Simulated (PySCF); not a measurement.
**CH8BNO: core binding energies at several levels of theory**

Aim: compute the core binding energies of CH8BNO (`CO[BH2-][NH3+]`) at several levels, and see how far they spread and what each costs.

Computed with PySCF 2.14.0, with density-fitted response routines of our own, on a single molecule in the gas phase. Atoms are numbered from 0 throughout.

### Step 1. The starting structure

12 atoms, charge 0, multiplicity 1; geometry from: GFN2-xTB. The atoms were then displaced at random by about 0.01 Å, so the start is not that level's minimum.

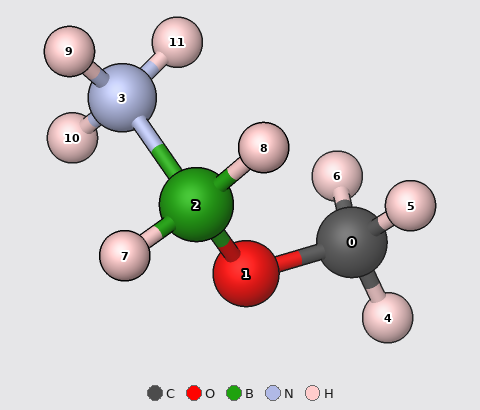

The starting geometry (carbon dark grey, oxygen red, boron green, nitrogen light blue, hydrogen pink), atoms numbered; sticks join atoms by distance.

### Step 2. Geometry optimisation at PBE0-D3(BJ)/def2-SVP

Job settings and geometry (Å):

```
{"job": {"xc": "PBE0", "basis": "def2-SVP", "d3": "d3bj", "grid": 1, "shake": 0.01, "kind": "geom"}, "charge": 0, "multiplicity": 1}
C      1.716800     0.298440     0.084590
O      0.757480    -0.254340    -0.785260
B     -0.390840    -0.907820    -0.267220
N     -1.514100     0.400600     0.035700
H      2.635370     0.437520    -0.471660
H      1.869120    -0.296130     0.961610
H      1.382230     1.316160     0.427430
H     -0.898190    -1.539000    -1.099280
H     -0.268750    -1.393380     0.844170
H     -2.461880     0.005600     0.247650
H     -1.571000     0.938640    -0.806100
H     -1.216540     0.965450     0.819340
```

Run with:

```sh
OMP_NUM_THREADS=1 python probes_run.py task.json out
```

This one command runs all jobs of the session in turn.

Log:

```text
step   0  E = -197.39638052  max force = 0.036017
step   1  E = -197.40115636  max force = 0.009371
step   2  E = -197.40208163  max force = 0.002914
step   3  E = -197.40238063  max force = 0.003372
step   4  E = -197.40245122  max force = 0.001759
step   5  E = -197.40249834  max force = 0.000646
step   6  E = -197.40251850  max force = 0.000969
step   7  E = -197.40255328  max force = 0.001028
step   8  E = -197.40258417  max force = 0.000847
step   9  E = -197.40260485  max force = 0.000471
step  10  E = -197.40260973  max force = 0.000204
optimisation converged
```

Wall time 22 s (1 thread of Arm Neoverse V2, shared host); peak memory 0.4 GiB.

Relaxation path:

| step | energy from step 0 (eV) | largest force component (eV/Å) |
| --- | --- | --- |
| 0 | 0.0000 | 1.8521 |
| 1 | -0.1300 | 0.4819 |
| 2 | -0.1551 | 0.1498 |
| 3 | -0.1633 | 0.1734 |
| 4 | -0.1652 | 0.0905 |
| 5 | -0.1665 | 0.0332 |
| 6 | -0.1670 | 0.0498 |
| 7 | -0.1680 | 0.0529 |
| 8 | -0.1688 | 0.0436 |
| 9 | -0.1694 | 0.0242 |
| 10 | -0.1695 | 0.0105 |

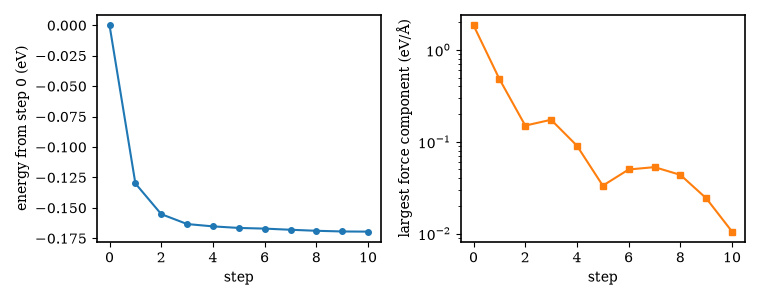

Energy and largest force along the relaxation.

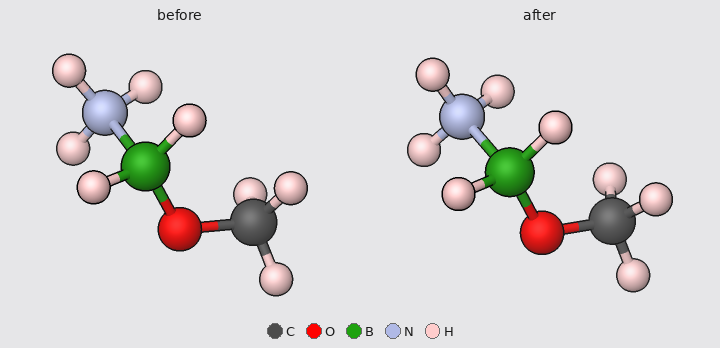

The geometry before (left) and after (right).

Distances of close pairs at the start and the end, largest changes first:

| bond | before (Å) | after (Å) | change (Å) |
| --- | --- | --- | --- |
| B2–N3 | 1.751 | 1.685 | -0.066 |
| B2–H7 | 1.161 | 1.227 | +0.065 |
| C0–H5 | 1.070 | 1.108 | +0.037 |
| N3–H9 | 1.048 | 1.020 | -0.028 |
| C0–O1 | 1.408 | 1.385 | -0.023 |
| N3–H10 | 1.001 | 1.021 | +0.020 |
| C0–H4 | 1.083 | 1.103 | +0.020 |
| B2–H8 | 1.219 | 1.234 | +0.015 |

The final coordinates are the input of the step that follows.

| at the end point | value |
| --- | --- |
| point group (found at 0.08 Å tolerance) | C1 |
| rotational constants (GHz, main isotopes) | 15.585, 4.580, 4.088 |
| dipole moment (D) | 5.44 |

### Step 3. Core holes by ΔSCF: SCAN, X2C

Job settings and geometry (Å):

```
{"job": {"kind": "xps"}, "charge": 0, "multiplicity": 1}
C      1.658219     0.471223     0.117041
O      0.800796    -0.141642    -0.781634
B     -0.297467    -0.890824    -0.271656
N     -1.538916     0.219808    -0.016094
H      2.529465     0.881602    -0.420799
H      2.031770    -0.228399     0.890348
H      1.192812     1.325420     0.661116
H     -0.787291    -1.640591    -1.109658
H     -0.139075    -1.399894     0.841666
H     -2.398615    -0.252935     0.263471
H     -1.712268     0.722631    -0.887540
H     -1.303183     0.905795     0.701981
```

Method: delta-SCF UKS SCAN, pcX-2 on the ionised atom, pcseg-1 elsewhere, spin-free X2C.

Log:

```text
ground state, core basis on atom 0 (C), 127 functions
  cycle   1  E = -197.65706061  |g| = 6.78e-01
  cycle   2  E = -197.36232461  |g| = 1.36e+00
  cycle   3  E = -197.75883564  |g| = 1.52e-01
  cycle   4  E = -197.76276864  |g| = 6.92e-02
  cycle   5  E = -197.76381774  |g| = 1.69e-02
  cycle   6  E = -197.76388218  |g| = 4.41e-03
  cycle   7  E = -197.76388687  |g| = 8.74e-04
  cycle   8  E = -197.76388667  |g| = 3.42e-04
  E(ground) = -197.77284825 Eh
hole in C 1s of atom 0
  cycle   1  E = -186.49778476  |g| = 1.50e+00
  cycle   2  E = -185.35513106  |g| = 2.08e+00
  cycle   3  E = -186.98507987  |g| = 3.75e-01
  cycle   4  E = -187.03509350  |g| = 1.71e-01
  cycle   5  E = -187.04436909  |g| = 8.59e-02
  cycle   6  E = -187.04685582  |g| = 2.03e-02
  cycle   7  E = -187.04706544  |g| = 6.02e-03
  cycle   8  E = -187.04709396  |g| = 2.54e-03
  cycle   9  E = -187.04709957  |g| = 1.75e-03
  cycle  10  E = -187.04710169  |g| = 6.78e-04
  cycle  11  E = -187.04710163  |g| = 9.76e-05
  E(ion) = -187.05574181 Eh   <S^2> = 0.7729   hole on atom = 1.000   binding energy = 291.627 eV
ground state, core basis on atom 1 (O), 127 functions
  cycle   1  E = -197.79194206  |g| = 9.60e-02
  cycle   2  E = -197.79150439  |g| = 5.95e-02
  cycle   3  E = -197.79159260  |g| = 5.71e-02
  cycle   4  E = -197.79215348  |g| = 5.19e-03
  cycle   5  E = -197.79216104  |g| = 4.92e-04
  E(ground) = -197.79933523 Eh
hole in O 1s of atom 1
  cycle   1  E = -177.23723277  |g| = 2.23e+00
  cycle   2  E = -176.81269764  |g| = 2.19e+00
  cycle   3  E = -178.01195246  |g| = 3.92e-01
  cycle   4  E = -178.05151309  |g| = 9.35e-02
  cycle   5  E = -178.05406126  |g| = 4.90e-02
  cycle   6  E = -178.05509373  |g| = 7.79e-03
  cycle   7  E = -178.05511694  |g| = 3.04e-03
  cycle   8  E = -178.05512119  |g| = 1.05e-03
  cycle   9  E = -178.05512189  |g| = 2.47e-04
  E(ion) = -178.06364374 Eh   <S^2> = 0.7616   hole on atom = 1.000   binding energy = 537.036 eV
ground state, core basis on atom 2 (B), 127 functions
  cycle   1  E = -197.75602186  |g| = 7.61e-02
  cycle   2  E = -197.75468425  |g| = 1.06e-01
  cycle   3  E = -197.75668692  |g| = 1.82e-02
  cycle   4  E = -197.75673954  |g| = 7.02e-03
  cycle   5  E = -197.75675315  |g| = 5.22e-04
  cycle   6  E = -197.75675269  |g| = 2.02e-04
  E(ground) = -197.76824529 Eh
hole in B 1s of atom 2
  cycle   1  E = -190.18613939  |g| = 1.17e+00
  cycle   2  E = -189.63043745  |g| = 1.50e+00
  cycle   3  E = -190.53713809  |g| = 3.46e-01
  cycle   4  E = -190.55991238  |g| = 2.70e-01
  cycle   5  E = -190.58781966  |g| = 4.48e-02
  cycle   6  E = -190.58850284  |g| = 1.82e-02
  cycle   7  E = -190.58863601  |g| = 6.72e-03
  cycle   8  E = -190.58865874  |g| = 2.68e-03
  cycle   9  E = -190.58866323  |g| = 1.24e-03
  cycle  10  E = -190.58866434  |g| = 3.78e-04
  E(ion) = -190.60072332 Eh   <S^2> = 0.7689   hole on atom = 1.000   binding energy = 195.038 eV
ground state, core basis on atom 3 (N), 127 functions
  cycle   1  E = -197.77465052  |g| = 7.20e-02
  cycle   2  E = -197.77464986  |g| = 8.93e-03
  cycle   3  E = -197.77463164  |g| = 1.31e-02
  cycle   4  E = -197.77466569  |g| = 6.83e-04
  cycle   5  E = -197.77466652  |g| = 2.65e-04
  E(ground) = -197.78221915 Eh
hole in N 1s of atom 3
  cycle   1  E = -182.11308207  |g| = 1.85e+00
  cycle   2  E = -178.62489983  |g| = 2.92e+00
  cycle   3  E = -182.36975922  |g| = 9.62e-01
  cycle   4  E = -182.70192341  |g| = 4.75e-01
  cycle   5  E = -182.78028333  |g| = 1.37e-01
  cycle   6  E = -182.78710430  |g| = 4.64e-02
  cycle   7  E = -182.78812950  |g| = 9.16e-03
  cycle   8  E = -182.78816998  |g| = 2.98e-03
  cycle   9  E = -182.78817540  |g| = 1.24e-03
  cycle  10  E = -182.78817640  |g| = 3.10e-04
  E(ion) = -182.79522230 Eh   <S^2> = 0.7646   hole on atom = 1.000   binding energy = 407.817 eV
```

Wall time 14 s (1 thread of Arm Neoverse V2, shared host); peak memory 0.42 GiB.

The holes in one table. −ε is the ground-state orbital energy:

| hole | stands for | environment | ΔSCF (eV) | −ε (eV) | ⟨S²⟩ |
| --- | --- | --- | --- | --- | --- |
| C1s on C0 | C0 | methyl carbon bonded to O | 291.63 | 274.2 | 0.773 |
| O1s on O1 | O1 | oxygen bonded to C, B | 537.04 | 515.3 | 0.762 |
| B1s on B2 | B2 | boron bonded to N, O, 2 H | 195.04 | 179.1 | 0.769 |
| N1s on N3 | N3 | donor nitrogen of a Lewis adduct | 407.82 | 388.0 | 0.765 |

### Step 4. X-ray photoelectron lines: B3LYP, X2C

Same as in step 3 but for these lines:

```diff
@@ -1,2 +1,2 @@
-{"job": {"kind": "xps"}, "charge": 0, "multiplicity": 1}
+{"job": {"kind": "xps", "xc": "B3LYP"}, "charge": 0, "multiplicity": 1}
 C      1.658219     0.471223     0.117041
```

Level: delta-SCF UKS B3LYP, pcX-2 on the ionised atom, pcseg-1 elsewhere, spin-free X2C.

Log:

```text
ground state, core basis on atom 0 (C), 127 functions
  cycle   1  E = -197.76953923  |g| = 6.71e-01
  cycle   2  E = -197.56891794  |g| = 1.21e+00
  cycle   3  E = -197.86911688  |g| = 1.04e-01
  cycle   4  E = -197.87093575  |g| = 4.65e-02
  cycle   5  E = -197.87143206  |g| = 1.28e-02
  cycle   6  E = -197.87146577  |g| = 3.08e-03
  cycle   7  E = -197.87146764  |g| = 4.09e-04
  E(ground) = -197.87140826 Eh
hole in C 1s of atom 0
  cycle   1  E = -186.60874626  |g| = 1.50e+00
  cycle   2  E = -185.90668150  |g| = 1.87e+00
  cycle   3  E = -187.11607475  |g| = 2.90e-01
  cycle   4  E = -187.14831329  |g| = 7.81e-02
  cycle   5  E = -187.15057482  |g| = 3.80e-02
  cycle   6  E = -187.15115152  |g| = 9.57e-03
  cycle   7  E = -187.15119074  |g| = 2.27e-03
  cycle   8  E = -187.15119457  |g| = 1.27e-03
  cycle   9  E = -187.15119592  |g| = 6.01e-04
  cycle  10  E = -187.15119628  |g| = 1.29e-04
  E(ion) = -187.15112106 Eh   <S^2> = 0.7614   hole on atom = 1.000   binding energy = 291.714 eV
ground state, core basis on atom 1 (O), 127 functions
  cycle   1  E = -197.89856551  |g| = 6.66e-02
  cycle   2  E = -197.89841582  |g| = 3.84e-02
  cycle   3  E = -197.89846426  |g| = 3.45e-02
  cycle   4  E = -197.89865870  |g| = 1.12e-03
  cycle   5  E = -197.89865954  |g| = 3.39e-04
  E(ground) = -197.89875017 Eh
hole in O 1s of atom 1
  cycle   1  E = -177.35837396  |g| = 2.24e+00
  cycle   2  E = -177.03480236  |g| = 2.15e+00
  cycle   3  E = -178.14445792  |g| = 3.09e-01
  cycle   4  E = -178.16893887  |g| = 7.12e-02
  cycle   5  E = -178.17049013  |g| = 3.03e-02
  cycle   6  E = -178.17086910  |g| = 3.97e-03
  cycle   7  E = -178.17087459  |g| = 1.73e-03
  cycle   8  E = -178.17087658  |g| = 3.28e-04
  E(ion) = -178.17088634 Eh   <S^2> = 0.7566   hole on atom = 1.000   binding energy = 536.823 eV
ground state, core basis on atom 2 (B), 127 functions
  cycle   1  E = -197.86723364  |g| = 4.47e-02
  cycle   2  E = -197.86700420  |g| = 4.88e-02
  cycle   3  E = -197.86740212  |g| = 1.29e-02
  cycle   4  E = -197.86743148  |g| = 3.07e-03
  cycle   5  E = -197.86743306  |g| = 2.54e-04
  E(ground) = -197.86734637 Eh
hole in B 1s of atom 2
  cycle   1  E = -190.27814446  |g| = 1.17e+00
  cycle   2  E = -189.95322997  |g| = 1.32e+00
  cycle   3  E = -190.65285323  |g| = 2.87e-01
  cycle   4  E = -190.67454088  |g| = 1.87e-01
  cycle   5  E = -190.68752289  |g| = 2.85e-02
  cycle   6  E = -190.68779432  |g| = 1.34e-02
  cycle   7  E = -190.68787153  |g| = 2.05e-03
  cycle   8  E = -190.68787419  |g| = 1.03e-03
  cycle   9  E = -190.68787491  |g| = 4.13e-04
  E(ion) = -190.68783801 Eh   <S^2> = 0.7589   hole on atom = 1.000   binding energy = 195.364 eV
ground state, core basis on atom 3 (N), 127 functions
  cycle   1  E = -197.88117852  |g| = 5.43e-02
  cycle   2  E = -197.88111581  |g| = 2.70e-02
  cycle   3  E = -197.88116344  |g| = 2.26e-02
  cycle   4  E = -197.88125974  |g| = 2.56e-03
  cycle   5  E = -197.88126141  |g| = 4.22e-04
  E(ground) = -197.88092525 Eh
hole in N 1s of atom 3
  cycle   1  E = -182.22825924  |g| = 1.86e+00
  cycle   2  E = -181.59940185  |g| = 2.05e+00
  cycle   3  E = -182.81745580  |g| = 4.54e-01
  cycle   4  E = -182.84728267  |g| = 3.57e-01
  cycle   5  E = -182.89518618  |g| = 4.89e-02
  cycle   6  E = -182.89598352  |g| = 1.43e-02
  cycle   7  E = -182.89608371  |g| = 3.16e-03
  cycle   8  E = -182.89609097  |g| = 8.10e-04
  cycle   9  E = -182.89609172  |g| = 3.19e-04
  E(ion) = -182.89576996 Eh   <S^2> = 0.7587   hole on atom = 1.000   binding energy = 407.767 eV
```

Run time: 14 s. Hardware: 1 thread of Arm Neoverse V2, shared host; peak memory 0.48 GiB.

Binding energies by hole, beside the orbital energy of the ground state; the difference holds orbital relaxation and, for a density functional, its self-interaction error:

| hole | stands for | environment | ΔSCF (eV) | −ε (eV) | ⟨S²⟩ |
| --- | --- | --- | --- | --- | --- |
| C1s on C0 | C0 | methyl carbon bonded to O | 291.71 | 277.6 | 0.761 |
| O1s on O1 | O1 | oxygen bonded to C, B | 536.82 | 519.5 | 0.757 |
| B1s on B2 | B2 | boron bonded to N, O, 2 H | 195.36 | 182.8 | 0.759 |
| N1s on N3 | N3 | donor nitrogen of a Lewis adduct | 407.77 | 391.8 | 0.759 |

### Step 5. Core-electron binding energies: PBE0, X2C

Same as in step 4 but for these lines:

```diff
@@ -1,2 +1,2 @@
-{"job": {"kind": "xps", "xc": "B3LYP"}, "charge": 0, "multiplicity": 1}
+{"job": {"kind": "xps", "xc": "PBE0"}, "charge": 0, "multiplicity": 1}
 C      1.658219     0.471223     0.117041
```

With the program's defaults for keys left out, this is: delta-SCF UKS PBE0, pcX-2 on the ionised atom, pcseg-1 elsewhere, spin-free X2C.

Log:

```text
ground state, core basis on atom 0 (C), 127 functions
  cycle   1  E = -197.53478680  |g| = 6.18e-01
  cycle   2  E = -197.42628680  |g| = 9.82e-01
  cycle   3  E = -197.62117544  |g| = 8.38e-02
  cycle   4  E = -197.62248022  |g| = 2.99e-02
  cycle   5  E = -197.62270367  |g| = 7.68e-03
  cycle   6  E = -197.62271586  |g| = 2.37e-03
  cycle   7  E = -197.62271610  |g| = 3.16e-04
  E(ground) = -197.62269099 Eh
hole in C 1s of atom 0
  cycle   1  E = -186.38356328  |g| = 1.51e+00
  cycle   2  E = -185.88539254  |g| = 1.71e+00
  cycle   3  E = -186.89300795  |g| = 2.80e-01
  cycle   4  E = -186.92180926  |g| = 8.71e-02
  cycle   5  E = -186.92447648  |g| = 3.73e-02
  cycle   6  E = -186.92501485  |g| = 7.21e-03
  cycle   7  E = -186.92504365  |g| = 2.31e-03
  cycle   8  E = -186.92504900  |g| = 1.29e-03
  cycle   9  E = -186.92505065  |g| = 5.71e-04
  cycle  10  E = -186.92505093  |g| = 1.22e-04
  E(ion) = -186.92499937 Eh   <S^2> = 0.7650   hole on atom = 1.000   binding energy = 291.099 eV
ground state, core basis on atom 1 (O), 127 functions
  cycle   1  E = -197.65048237  |g| = 9.01e-02
  cycle   2  E = -197.65037658  |g| = 3.49e-02
  cycle   3  E = -197.65032549  |g| = 3.94e-02
  cycle   4  E = -197.65058132  |g| = 1.43e-03
  cycle   5  E = -197.65058253  |g| = 3.03e-04
  E(ground) = -197.65068772 Eh
hole in O 1s of atom 1
  cycle   1  E = -177.12516027  |g| = 2.24e+00
  cycle   2  E = -176.91284567  |g| = 2.04e+00
  cycle   3  E = -177.91661827  |g| = 2.91e-01
  cycle   4  E = -177.93878700  |g| = 6.34e-02
  cycle   5  E = -177.94005675  |g| = 2.51e-02
  cycle   6  E = -177.94031661  |g| = 3.44e-03
  cycle   7  E = -177.94032173  |g| = 1.63e-03
  cycle   8  E = -177.94032326  |g| = 3.74e-04
  E(ion) = -177.94033768 Eh   <S^2> = 0.7579   hole on atom = 1.000   binding energy = 536.346 eV
ground state, core basis on atom 2 (B), 127 functions
  cycle   1  E = -197.61776728  |g| = 5.96e-02
  cycle   2  E = -197.61743503  |g| = 5.92e-02
  cycle   3  E = -197.61801399  |g| = 1.68e-02
  cycle   4  E = -197.61806481  |g| = 2.59e-03
  cycle   5  E = -197.61806664  |g| = 2.41e-04
  E(ground) = -197.61804277 Eh
hole in B 1s of atom 2
  cycle   1  E = -190.05696313  |g| = 1.18e+00
  cycle   2  E = -189.84475318  |g| = 1.21e+00
  cycle   3  E = -190.43439744  |g| = 2.68e-01
  cycle   4  E = -190.45618481  |g| = 1.54e-01
  cycle   5  E = -190.46505748  |g| = 2.43e-02
  cycle   6  E = -190.46526128  |g| = 1.08e-02
  cycle   7  E = -190.46531345  |g| = 1.98e-03
  cycle   8  E = -190.46531639  |g| = 9.96e-04
  cycle   9  E = -190.46531732  |g| = 4.54e-04
  E(ion) = -190.46532826 Eh   <S^2> = 0.7633   hole on atom = 1.000   binding energy = 194.635 eV
ground state, core basis on atom 3 (N), 127 functions
  cycle   1  E = -197.63262905  |g| = 7.28e-02
  cycle   2  E = -197.63259827  |g| = 2.07e-02
  cycle   3  E = -197.63257492  |g| = 2.37e-02
  cycle   4  E = -197.63268103  |g| = 1.70e-03
  cycle   5  E = -197.63268164  |g| = 1.91e-04
  E(ground) = -197.63241030 Eh
hole in N 1s of atom 3
  cycle   1  E = -181.99658856  |g| = 1.86e+00
  cycle   2  E = -181.68241195  |g| = 1.83e+00
  cycle   3  E = -182.62879457  |g| = 3.24e-01
  cycle   4  E = -182.64872995  |g| = 2.10e-01
  cycle   5  E = -182.66524016  |g| = 2.82e-02
  cycle   6  E = -182.66552522  |g| = 6.39e-03
  cycle   7  E = -182.66554653  |g| = 2.34e-03
  cycle   8  E = -182.66555109  |g| = 7.00e-04
  cycle   9  E = -182.66555083  |g| = 2.44e-04
  E(ion) = -182.66531106 Eh   <S^2> = 0.7605   hole on atom = 1.000   binding energy = 407.276 eV
```

Run time: 13 s. Hardware: 1 thread of Arm Neoverse V2, shared host; peak memory 0.48 GiB.

The holes in one table. −ε is the ground-state orbital energy:

| hole | stands for | environment | ΔSCF (eV) | −ε (eV) | ⟨S²⟩ |
| --- | --- | --- | --- | --- | --- |
| C1s on C0 | C0 | methyl carbon bonded to O | 291.10 | 278.9 | 0.765 |
| O1s on O1 | O1 | oxygen bonded to C, B | 536.35 | 521.7 | 0.758 |
| B1s on B2 | B2 | boron bonded to N, O, 2 H | 194.64 | 183.7 | 0.763 |
| N1s on N3 | N3 | donor nitrogen of a Lewis adduct | 407.28 | 393.6 | 0.761 |

### Step 6. X-ray photoelectron lines: PBE, X2C

Same as in step 5 but for these lines:

```diff
@@ -1,2 +1,2 @@
-{"job": {"kind": "xps", "xc": "PBE0"}, "charge": 0, "multiplicity": 1}
+{"job": {"kind": "xps", "xc": "PBE"}, "charge": 0, "multiplicity": 1}
 C      1.658219     0.471223     0.117041
```

Level: delta-SCF UKS PBE, pcX-2 on the ionised atom, pcseg-1 elsewhere, spin-free X2C.

Log:

```text
ground state, core basis on atom 0 (C), 127 functions
  cycle   1  E = -197.47544542  |g| = 7.24e-01
  cycle   2  E = -196.11350947  |g| = 2.34e+00
  cycle   3  E = -197.58711356  |g| = 2.50e-01
  cycle   4  E = -197.59505611  |g| = 1.84e-01
  cycle   5  E = -197.60197335  |g| = 3.39e-02
  cycle   6  E = -197.60221718  |g| = 9.86e-03
  cycle   7  E = -197.60224510  |g| = 1.96e-03
  cycle   8  E = -197.60224653  |g| = 5.83e-04
  cycle   9  E = -197.60224539  |g| = 1.91e-04
  E(ground) = -197.60220150 Eh
hole in C 1s of atom 0
  cycle   1  E = -186.37628813  |g| = 1.52e+00
  cycle   2  E = -184.59971011  |g| = 2.41e+00
  cycle   3  E = -186.81640597  |g| = 4.76e-01
  cycle   4  E = -186.87250423  |g| = 3.57e-01
  cycle   5  E = -186.91413701  |g| = 1.19e-01
  cycle   6  E = -186.91933277  |g| = 2.69e-02
  cycle   7  E = -186.91973985  |g| = 3.99e-03
  cycle   8  E = -186.91974834  |g| = 1.29e-03
  cycle   9  E = -186.91974889  |g| = 6.79e-04
  cycle  10  E = -186.91974891  |g| = 1.99e-04
  E(ion) = -186.91967850 Eh   <S^2> = 0.7621   hole on atom = 1.000   binding energy = 290.686 eV
ground state, core basis on atom 1 (O), 127 functions
  cycle   1  E = -197.62923280  |g| = 1.13e-01
  cycle   2  E = -197.62874646  |g| = 6.05e-02
  cycle   3  E = -197.62826304  |g| = 8.10e-02
  cycle   4  E = -197.62937171  |g| = 2.55e-03
  cycle   5  E = -197.62937226  |g| = 8.19e-04
  cycle   6  E = -197.62937361  |g| = 1.66e-04
  E(ground) = -197.62948641 Eh
hole in O 1s of atom 1
  cycle   1  E = -177.10980661  |g| = 2.25e+00
  cycle   2  E = -176.37596866  |g| = 2.45e+00
  cycle   3  E = -177.87156364  |g| = 4.26e-01
  cycle   4  E = -177.91955912  |g| = 1.37e-01
  cycle   5  E = -177.92519519  |g| = 6.77e-02
  cycle   6  E = -177.92706793  |g| = 7.18e-03
  cycle   7  E = -177.92708680  |g| = 2.67e-03
  cycle   8  E = -177.92709050  |g| = 4.13e-04
  E(ion) = -177.92709120 Eh   <S^2> = 0.7563   hole on atom = 1.000   binding energy = 536.129 eV
ground state, core basis on atom 2 (B), 127 functions
  cycle   1  E = -197.59751465  |g| = 6.62e-02
  cycle   2  E = -197.59681093  |g| = 7.22e-02
  cycle   3  E = -197.59755505  |g| = 3.41e-02
  cycle   4  E = -197.59776208  |g| = 6.25e-03
  cycle   5  E = -197.59777286  |g| = 5.72e-04
  cycle   6  E = -197.59777290  |g| = 2.25e-04
  E(ground) = -197.59771930 Eh
hole in B 1s of atom 2
  cycle   1  E = -190.04684690  |g| = 1.18e+00
  cycle   2  E = -189.15988304  |g| = 1.74e+00
  cycle   3  E = -190.38919566  |g| = 4.06e-01
  cycle   4  E = -190.40170081  |g| = 3.81e-01
  cycle   5  E = -190.45822992  |g| = 5.99e-02
  cycle   6  E = -190.45950111  |g| = 2.82e-02
  cycle   7  E = -190.45984981  |g| = 4.47e-03
  cycle   8  E = -190.45985533  |g| = 2.36e-03
  cycle   9  E = -190.45985870  |g| = 3.65e-04
  E(ion) = -190.45986084 Eh   <S^2> = 0.7619   hole on atom = 1.000   binding energy = 194.231 eV
ground state, core basis on atom 3 (N), 127 functions
  cycle   1  E = -197.61221282  |g| = 9.17e-02
  cycle   2  E = -197.61200295  |g| = 3.98e-02
  cycle   3  E = -197.61179682  |g| = 5.18e-02
  cycle   4  E = -197.61231384  |g| = 5.83e-03
  cycle   5  E = -197.61232197  |g| = 8.74e-04
  cycle   6  E = -197.61232189  |g| = 2.14e-04
  E(ground) = -197.61195348 Eh
hole in N 1s of atom 3
  cycle   1  E = -181.98917991  |g| = 1.87e+00
  cycle   2  E = -176.51489944  |g| = 3.25e+00
  cycle   3  E = -182.01392612  |g| = 1.19e+00
  cycle   4  E = -182.56501823  |g| = 4.89e-01
  cycle   5  E = -182.64568385  |g| = 1.82e-01
  cycle   6  E = -182.65685064  |g| = 7.36e-02
  cycle   7  E = -182.65933591  |g| = 1.18e-02
  cycle   8  E = -182.65939756  |g| = 3.01e-03
  cycle   9  E = -182.65940203  |g| = 1.05e-03
  cycle  10  E = -182.65940320  |g| = 1.59e-04
  E(ion) = -182.65906675 Eh   <S^2> = 0.7586   hole on atom = 1.000   binding energy = 406.889 eV
```

Run time: 8.8 s. Hardware: 1 thread of Arm Neoverse V2, shared host; peak memory 0.42 GiB.

The holes in one table. −ε is the ground-state orbital energy:

| hole | stands for | environment | ΔSCF (eV) | −ε (eV) | ⟨S²⟩ |
| --- | --- | --- | --- | --- | --- |
| C1s on C0 | C0 | methyl carbon bonded to O | 290.69 | 269.6 | 0.762 |
| O1s on O1 | O1 | oxygen bonded to C, B | 536.13 | 509.4 | 0.756 |
| B1s on B2 | B2 | boron bonded to N, O, 2 H | 194.23 | 176.1 | 0.762 |
| N1s on N3 | N3 | donor nitrogen of a Lewis adduct | 406.89 | 382.7 | 0.759 |

(Part 1 of 2 ends here.)
